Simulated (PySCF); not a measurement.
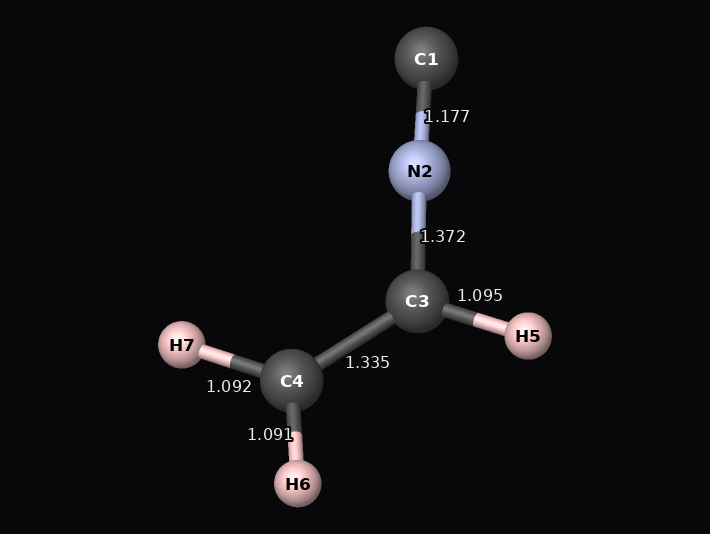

The numbers beside the sticks are distances in Å. Sticks don't show bond order. The computed structure is the end point of a PBE0-D3(BJ)/def2-SVP optimisation. No frequency run is at hand to confirm it as a minimum.

### Which of the marked bonds are single, double, triple or aromatic?

C1–N2 triple; N2–C3 single; C3–C4 double; C3–H5 single; C4–H6 single; C4–H7 single. This is one Lewis structure.

### Give the structure as SMILES.

[C-]#[N+]C=C

Run time: the PBE0-D3(BJ)/def2-SVP geometry optimisation behind this (7 atoms in its input) took 11 s of wall time on one thread of Arm Neoverse V1, with a peak memory of 0.3 GiB. The host was shared with other jobs.
